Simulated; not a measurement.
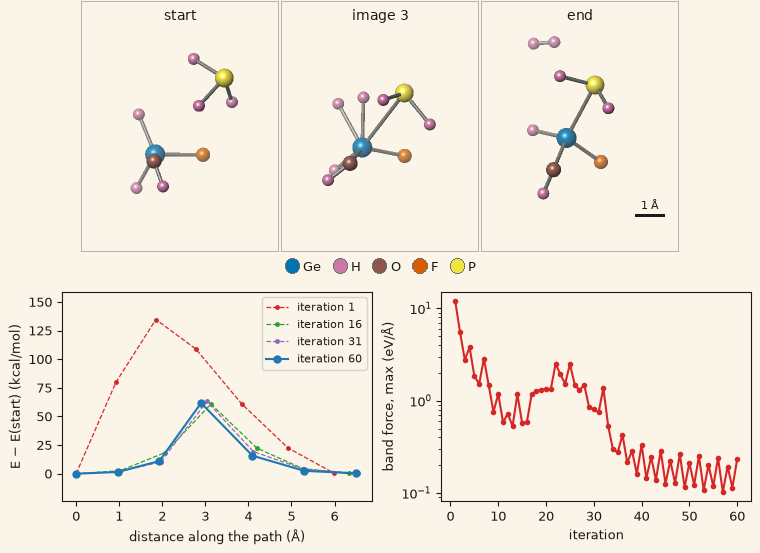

NEB run on GePH₆OF, made up at the start of GeH₃OF and PH₃. Images are numbered from 0 (start) to 6 (end). The plot follows the band through its iterations. A ball-and-stick model, seen from a free direction.

Level of theory: RKS PBE-D4/def2-SVP. Run with 5 movable images; climbing image; force threshold 0.03 eV/Å; iteration limit 60; optimiser L-BFGS; largest step 0.5 Å; starting path through a guess of the saddle point.

Did the band converge, and can the barrier be trusted?

The result isn't final. The band hadn't converged when the run stopped after 60 iterations. The largest component of the band force went from 12 to 0.23 eV/Å. The barrier read from it is provisional, though the highest image hardly moved in the last two iterations. The step length is far from the usual. The first iteration put the highest image at 134.7 kcal/mol. The barrier is about 61.8 kcal/mol in both directions, with image 3 at the top; the ends have nearly the same energy.

Limits of the set-up: the start holds two separate molecules, 2.5 Å apart at their closest, whose relative position is a soft coordinate.

Timing: the PBE-D4/def2-SVP path search behind this (10 atoms in its input) lasted 4.4 min of wall time on 4 threads of Arm Neoverse V1, with a peak memory of 0.16 GiB. Command: `dft run input.yaml --threads 4 --pin off --max-ram 5120MiB --backend cpu --events-out ev --progress --plain --runs-dir out`. The host was shared with other jobs. The program was a development build.
